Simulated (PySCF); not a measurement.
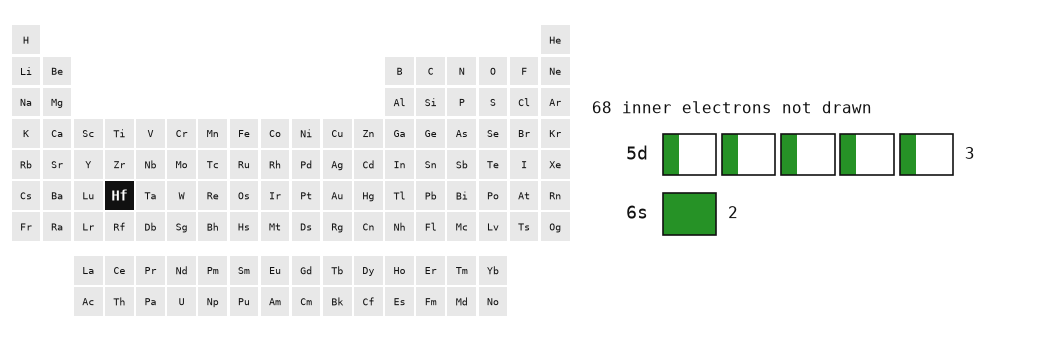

Figure 1. Left, the place of hafnium in the periodic table; right, the outer shells of the nominal configuration: a box for each of the 2l + 1 orbitals, shaded by the share of the shell that is filled, with the electron count at the right.

Hf⁻: atomic calculation

- system: Hf⁻, configuration 1s2 2s2 2p6 3s2 3p6 3d10 4s2 4p6 4d10 4f14 5s2 5p6 5d3 6s2, multiplicity 4.
- method: unrestricted M06-L, aug-cc-pwCVDZ-PP with ECP60, scalar-relativistic core potential (PySCF)

## Results in brief

- outcome: converged; a filled orbital lies above zero
- total energy (valence electrons, under a core potential): −48.447326 hartree
- ⟨S²⟩: 3.765
- ⟨L²⟩: 12.01
- SCF iterations: 9
- hardware: 1 CPU thread, shared host
- CPU time: 3.3 s (integrals apart)

## Remarks

The highest filled orbital (5d, 2.19 eV) lies above zero. That is common for anions, where the functional's self-interaction leaves the outer electrons unbound; only the finite basis holds them, so such levels depend on it.

## The input
```python
from pyscf import gto, scf, dft, mp, cc
mol = gto.M(atom="Hf 0 0 0", charge=-1, spin=3, symmetry="D2h",
            basis="aug-cc-pwCVDZ-PP",
            ecp="aug-cc-pwCVDZ-PP")
mf = dft.UKS(mol, xc="M06L")
mf.irrep_nelec = {'Ag': (2, 2), 'B1g': (1, 0), 'B2g': (1, 0), 'B3g': (1, 0), 'B1u': (1, 1), 'B2u': (1, 1), 'B3u': (1, 1)}
mf.kernel()
```

The script is an equivalent of what the driver set up; the driver started from orbitals of its own, so the log can be shorter than this script's would be, and it computed the properties (radii, ⟨L²⟩, response) afterwards. It held the occupations shell by shell, which the script's counts by irreducible representation don't always enforce.

## Log (extracts)
```
damping factor = 0
level_shift factor = 0
DIIS = <class 'pyscf.scf.diis.CDIIS'>
diis_start_cycle = 1
diis_space = 10
diis_damp = 0
SCF conv_tol = 1e-09
SCF conv_tol_grad = None
number electrons alpha = 8  beta = 5
XC functionals = M06L
    Y. Zhao and D. G. Truhlar.,  J. Chem. Phys. 125, 194101 (2006)
    Y. Zhao and D. G. Truhlar.,  J. Chem. Phys. 125, 194101 (2006)
    Y. Zhao and D. G. Truhlar.,  Theor. Chem. Acc. 120, 215 (2008)
cycle= 1 E= -48.4451856530958  delta_E= -0.021  |g|= 0.0408  |ddm|= 1.43
cycle= 2 E= -48.4416726768391  delta_E= 0.00351  |g|= 0.0698  |ddm|= 0.435
cycle= 3 E= -48.4471605605456  delta_E= -0.00549  |g|= 0.0123  |ddm|= 0.312
cycle= 4 E= -48.447316389124  delta_E= -0.000156  |g|= 0.00294  |ddm|= 0.0523
cycle= 5 E= -48.44732527062  delta_E= -8.88e-06  |g|= 0.000471  |ddm|= 0.0111
cycle= 6 E= -48.4473256181806  delta_E= -3.48e-07  |g|= 7.89e-05  |ddm|= 0.00284
cycle= 7 E= -48.4473256340434  delta_E= -1.59e-08  |g|= 2.86e-05  |ddm|= 0.000786
cycle= 8 E= -48.4473256354175  delta_E= -1.37e-09  |g|= 3.23e-06  |ddm|= 0.000229
cycle= 9 E= -48.447325635466  delta_E= -4.85e-11  |g|= 1.18e-06  |ddm|= 6.74e-05
converged SCF energy = -48.447325635466  <S^2> = 3.7651373  2S+1 = 4.0075615
```

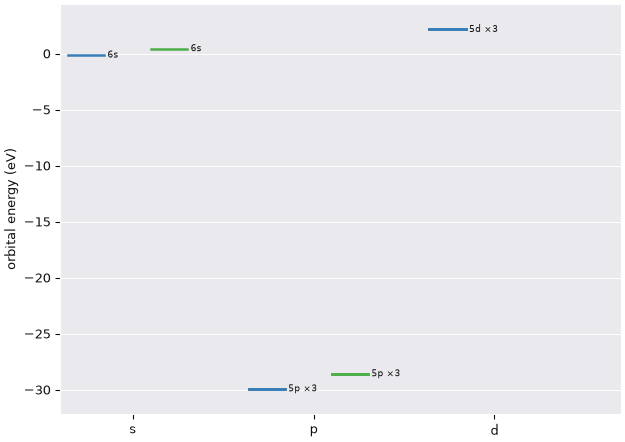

Figure 2. Orbital energies of the mean field, from the top down to −29.9 eV, by angular momentum, α spin at the left of each column and β at the right; ×n counts the orbitals under one label. The highest filled orbital is 5d α at 2.19 eV, the lowest empty one p β at 2.51 eV. A filled level above zero isn't a property of the atom (see the remarks).

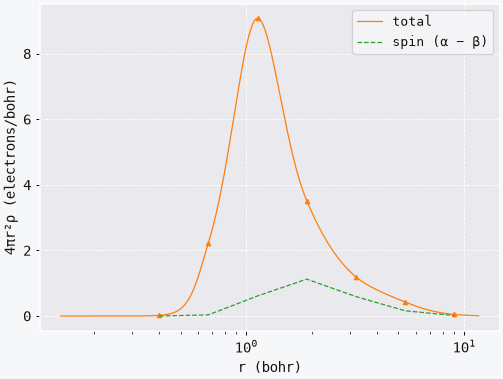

Figure 3. Spherically averaged radial density 4πr²ρ of the mean field (valence electrons alone, under a core potential) and its spin part; markers are the stored points, which are sparse, and the line is a monotone interpolation between them. The largest stored value is 9.08 electrons/bohr at r = 1.1 bohr. Root-mean-square radii of the shells: 5s 1.23, 5p 1.46, 5d 3.59, 6s 4.50 bohr. That of 5d and 6s is set by the basis, since the level lies above zero.
